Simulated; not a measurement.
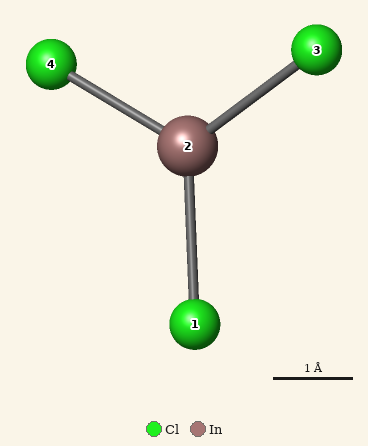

Fig. 1: The structure as given in the input (ball-and-stick view, seen at a tilt; atoms are numbered from 1 in the order of the input). Sticks mark near contacts. Bond lengths as drawn: Cl–In 2.26 Å.

## InCl3 (charge +1): geometry relaxation

The run: geometry relaxation of InCl3, charge +1, multiplicity 2. Method and program: HF/STO-3G, UHF.

The geometry was optimised with HF/STO-3G. Figures and captions count atoms from 1; the log counts them from 0 in places.

### Input
```yaml
crystal:
  periodic: [false, false, false]
  atoms:
    - {symbol: Cl, position_ang: [-0.199480, 0.513479, 2.179943]}
    - {symbol: In, position_ang: [0.013927, -0.015013, -0.005067]}
    - {symbol: Cl, position_ang: [1.000759, -1.955066, -0.606246]}
    - {symbol: Cl, position_ang: [-0.759805, 1.396399, -1.588830]}
basis:
  gaussian: {orbitals: STO-3G}
hamiltonian: {xc: hf}
magnetization: {spin_polarized: true, initial_magnetization: 1}
relax: {}
total_charge: 1
```

Launch command:
```bash
dft run molecule.yaml --threads 1 --pin off --max-ram 3480MiB --events-out events.jsonl --progress --plain --runs-dir runs
```

### What the program printed
```
The last accepted step is kept in runs//last_step.txt (removed where the run ends without a failure and the disk answers)
Functional definition: HF
  name "HF"
  exchange = exact_x
  correlation = 0
708 factors; integrals over basis functions are off by at most 1.5e-5 eV
mean field evaluation 1: about -191741.7154 eV, gradient 1.7e1 eV
mean field evaluation 2: about -191741.7371 eV, gradient 1.7e1 eV
mean field evaluation 4: about -191745.3480 eV, gradient 1.6e0 eV
mean field evaluation 8: about -191745.4167 eV, gradient 2.4e-1 eV
mean field evaluation 16: about -191745.9287 eV, gradient 3.1e-5 eV
mean field evaluation 32: about -191745.6726 eV, gradient 1.8e0 eV
mean field evaluation 64: about -191744.7046 eV, gradient 2.8e0 eV
mean field evaluation 96: about -191745.7401 eV, gradient 2.8e-4 eV
mean field evaluation 128: about -191745.9286 eV, gradient 1.9e-2 eV
mean field -191745.92867030 eV, -7046.5329085752 hartree, gradient 7.5e-6 eV, S^2 0.751961; 5 other end points of the search recorded, 0 dependent functions left out
the calculation of the forces begins
reference -191745.92867030 eV, -7046.5329085752 hartree; 50, 49 occupied and 4, 5 virtual orbitals, 708 factors
relax step   1: F+E_penalty+E_count = -191745.92867030 eV  Δ(F+E_penalty+E_count) = +0.000e0 eV  max|allowed force component| = 4.441e0 eV/Å  Δτ_max = 0.0000 Å  (287 SCF iters, accepted)
these checks for a lower state are left out or cut short: starts, cluster_reference, orbital_swaps, neighbouring_geometries, increment
708 factors; integrals over basis functions are off by at most 1.4e-5 eV
mean field -191746.63041948 eV, -7046.5586973819 hartree, gradient 7.1e-6 eV, S^2 0.751006; 1 other end points of the search recorded, 0 dependent functions left out
the calculation of the forces begins
reference -191746.63041948 eV, -7046.5586973819 hartree; 50, 49 occupied and 4, 5 virtual orbitals, 708 factors
relax step   2: F+E_penalty+E_count = -191746.63041948 eV  Δ(F+E_penalty+E_count) = -7.017e-1 eV  max|allowed force component| = 1.893e0 eV/Å  Δτ_max = 0.1937 Å  (63 SCF iters, accepted)
these checks for a lower state are left out or cut short: starts, cluster_reference, orbital_swaps, neighbouring_geometries, increment
708 factors; integrals over basis functions are off by at most 1.2e-5 eV
mean field evaluation 160: about -191746.8590 eV, gradient 8.9e-6 eV
mean field -191746.85903906 eV, -7046.5670989964 hartree, gradient 9.1e-6 eV, S^2 0.750973; 0 other end points of the search recorded, 0 dependent functions left out
the calculation of the forces begins
reference -191746.85903906 eV, -7046.5670989964 hartree; 50, 49 occupied and 4, 5 virtual orbitals, 708 factors
relax step   3: F+E_penalty+E_count = -191746.85903906 eV  Δ(F+E_penalty+E_count) = -2.286e-1 eV  max|allowed force component| = 3.064e-1 eV/Å  Δτ_max = 0.1991 Å  (35 SCF iters, accepted)
these checks for a lower state are left out or cut short: starts, cluster_reference, orbital_swaps, neighbouring_geometries, increment
708 factors; integrals over basis functions are off by at most 1.3e-5 eV
mean field -191746.87539703 eV, -7046.5677001405 hartree, gradient 2.0e-6 eV, S^2 0.750926; 0 other end points of the search recorded, 0 dependent functions left out
the calculation of the forces begins
reference -191746.87539703 eV, -7046.5677001405 hartree; 50, 49 occupied and 4, 5 virtual orbitals, 708 factors
relax step   4: F+E_penalty+E_count = -191746.87539703 eV  Δ(F+E_penalty+E_count) = -1.636e-2 eV  max|allowed force component| = 1.089e-1 eV/Å  Δτ_max = 0.0781 Å  (39 SCF iters, accepted)
these checks for a lower state are left out or cut short: starts, cluster_reference, orbital_swaps, neighbouring_geometries, increment
708 factors; integrals over basis functions are off by at most 1.4e-5 eV
mean field -191746.87660103 eV, -7046.5677443870 hartree, gradient 2.0e-6 eV, S^2 0.750925; 0 other end points of the search recorded, 0 dependent functions left out
the calculation of the forces begins
reference -191746.87660103 eV, -7046.5677443870 hartree; 50, 49 occupied and 4, 5 virtual orbitals, 708 factors
relax step   5: F+E_penalty+E_count = -191746.87660103 eV  Δ(F+E_penalty+E_count) = -1.204e-3 eV  max|allowed force component| = 1.804e-2 eV/Å  Δτ_max = 0.0098 Å  (35 SCF iters, accepted)
these checks for a lower state are left out or cut short: starts, cluster_reference, orbital_swaps, neighbouring_geometries, increment
708 factors; integrals over basis functions are off by at most 1.4e-5 eV
mean field evaluation 192: about -191746.8766 eV, gradient 1.0e-5 eV
mean field -191746.87664003 eV, -7046.5677458202 hartree, gradient 2.0e-6 eV, S^2 0.750926; 0 other end points of the search recorded, 0 dependent functions left out
the calculation of the forces begins
reference -191746.87664003 eV, -7046.5677458202 hartree; 50, 49 occupied and 4, 5 virtual orbitals, 708 factors
relax step   6: F+E_penalty+E_count = -191746.87664003 eV  Δ(F+E_penalty+E_count) = -3.900e-5 eV  max|allowed force component| = 2.566e-3 eV/Å  Δτ_max = 0.0026 Å  (36 SCF iters, accepted)
708 factors; integrals over basis functions are off by at most 1.4e-5 eV
mean field evaluation 224: about -191746.0229 eV, gradient 2.7e-4 eV
mean field evaluation 256: about -191746.8365 eV, gradient 9.5e-2 eV
mean field evaluation 288: about -191741.8615 eV, gradient 4.0e0 eV
mean field evaluation 320: about -191746.0950 eV, gradient 4.9e-1 eV
```

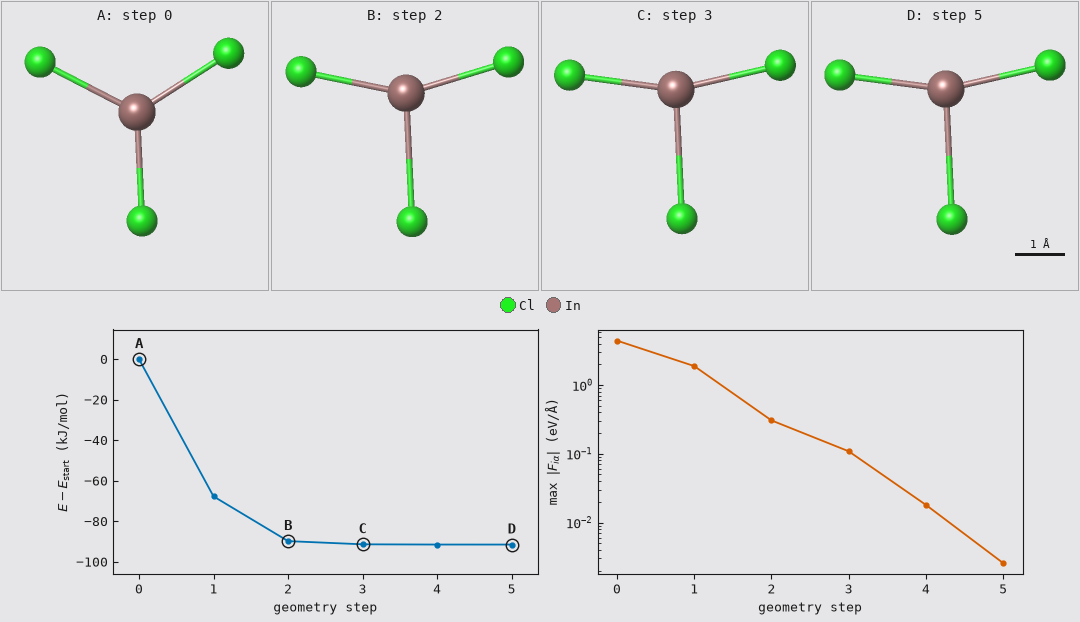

Fig. 2: Frames of the relaxation (ball-and-stick view, seen on its broad side) above the curves, on which the letters mark them (the first geometry is step 0 here and step 1 in the log).

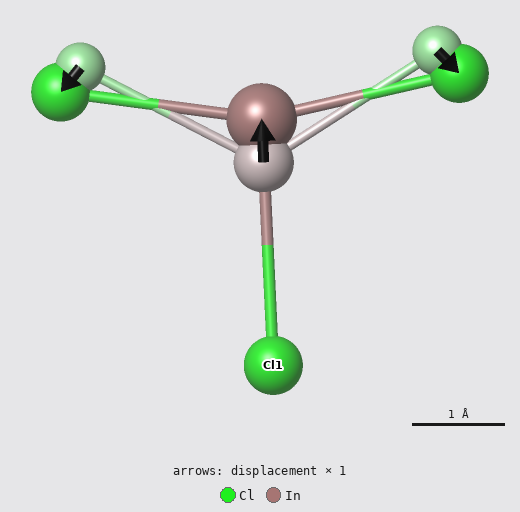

Fig. 3: Start (faint) and end (solid) with the displacements as black arrows, at true length (ball-and-stick view, seen on its broad side). The two geometries are laid on each other by the best rigid fit. After 5 geometry steps the energy has fallen by 91.5 kJ/mol. The largest force component goes from 4.4 to 0.0026 eV/Å. The largest move after the best rigid fit is that of In2, 0.48 Å. Largest moves by element: In 0.48 Å, Cl 0.34 Å. Distances before and after: Cl1–In2 2.258 → 2.701 Å, In2–Cl3 2.258 → 2.216 Å. Among the angles that change: Cl3–In2–Cl4 120.0° → 159.5°, Cl1–In2–Cl3 120.0° → 100.2°. (Atoms are counted from 1 in the order of the input.)

```
mean field -191746.87664003 eV, -7046.5677458202 hartree, gradient 2.0e-6 eV, S^2 0.750926; 7 other end points of the search recorded, 0 dependent functions left out
the calculation of the forces begins
reference -191746.87664003 eV, -7046.5677458202 hartree; 50, 49 occupied and 4, 5 virtual orbitals, 708 factors
Total energy: -191746.87664003 eV, -7046.5677458202 hartree
Atom 0 at    -0.196119     0.505183     2.145622 Å, force     0.000111    -0.000275    -0.001136 eV/Å
Atom 1 at     0.059045    -0.127029    -0.467976 Å, force     0.000010    -0.000024    -0.000099 eV/Å
Atom 2 at     1.077995    -2.088083    -0.300997 Å, force    -0.001330     0.002566    -0.000092 eV/Å
Atom 3 at    -0.885520     1.649727    -1.396849 Å, force     0.001209    -0.002268     0.001326 eV/Å
Dipole moment:    -0.040671     0.100769     0.416585 e Å
```

### Trajectory as extended XYZ (Å, eV, eV/Å), 6 frames, from step=1 to step=6
```
4
Properties=species:S:1:pos:R:3:forces:R:3 step=1 energy=-191745.92867
Cl   -0.1995    0.5135    2.1799   -0.3242   0.8029   3.3194
In    0.0139   -0.0150   -0.0051    0.4335  -1.0744  -4.4414
Cl    1.0008   -1.9551   -0.6062   -0.1367   0.2919   0.5153
Cl   -0.7598    1.3964   -1.5888    0.0273  -0.0204   0.6068
4
Properties=species:S:1:pos:R:3:forces:R:3 step=2 energy=-191746.63042
Cl   -0.2026    0.5213    2.2122   -0.0993   0.2460   1.0170
In    0.0322   -0.0604   -0.1925    0.1847  -0.4579  -1.8926
Cl    1.0487   -2.0420   -0.4977   -0.2124   0.4289   0.3431
Cl   -0.8229    1.5208   -1.5423    0.1270  -0.2171   0.5325
4
Properties=species:S:1:pos:R:3:forces:R:3 step=3 energy=-191746.85904
Cl   -0.2008    0.5167    2.1934   -0.0061   0.0152   0.0628
In    0.0510   -0.1070   -0.3851    0.0299  -0.0741  -0.3064
Cl    1.0715   -2.0793   -0.3735   -0.0469   0.0961   0.1023
Cl   -0.8662    1.6094   -1.4550    0.0231  -0.0372   0.1413
4
Properties=species:S:1:pos:R:3:forces:R:3 step=4 energy=-191746.87540
Cl   -0.1949    0.5023    2.1336   -0.0083   0.0205   0.0847
In    0.0583   -0.1253   -0.4607    0.0106  -0.0263  -0.1089
Cl    1.0795   -2.0908   -0.2977   -0.0386   0.0742  -0.0088
Cl   -0.8875    1.6535   -1.3954    0.0363  -0.0683   0.0330
4
Properties=species:S:1:pos:R:3:forces:R:3 step=5 energy=-191746.87660
Cl   -0.1959    0.5046    2.1431   -0.0018   0.0044   0.0180
In    0.0589   -0.1267   -0.4664    0.0013  -0.0033  -0.0137
Cl    1.0776   -2.0874   -0.3007    0.0042  -0.0082   0.0001
Cl   -0.8853    1.6493   -1.3962   -0.0038   0.0071  -0.0044
4
Properties=species:S:1:pos:R:3:forces:R:3 step=6 energy=-191746.87664
Cl   -0.1961    0.5052    2.1456    0.0001  -0.0003  -0.0011
In    0.0590   -0.1270   -0.4680    0.0000   0.0000  -0.0001
Cl    1.0780   -2.0881   -0.3010   -0.0013   0.0026  -0.0001
Cl   -0.8855    1.6497   -1.3968    0.0012  -0.0023   0.0013
```

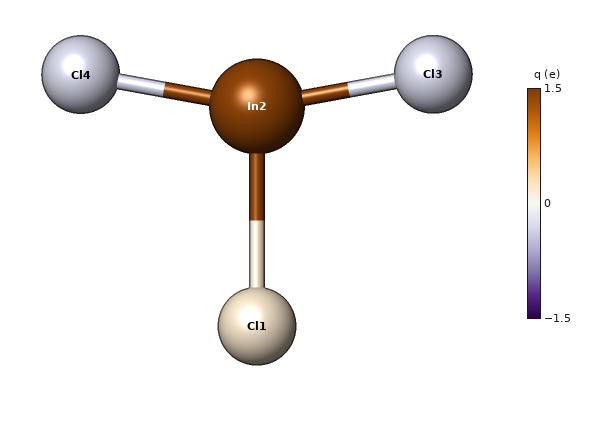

Fig. 4: Mulliken charges, as the colour of each atom (ball-and-stick view, seen on its broad side; atoms are numbered from 1 in the order of the input; Mulliken charges depend strongly on the basis). By element: Cl −0.30 to +0.18 and In +1.42 e.

### Results in brief

```tsv
quantity	value
outcome	converged
total energy	−7046.567746 hartree
basis functions	54
largest force	0.003 eV/Å
⟨S²⟩	0.751
SCF solution under orbital rotations	stable
hardware	1 thread of Arm Neoverse V2, 24 GiB of memory available, shared host
wall time	29 s
peak memory	0.22 GiB
```
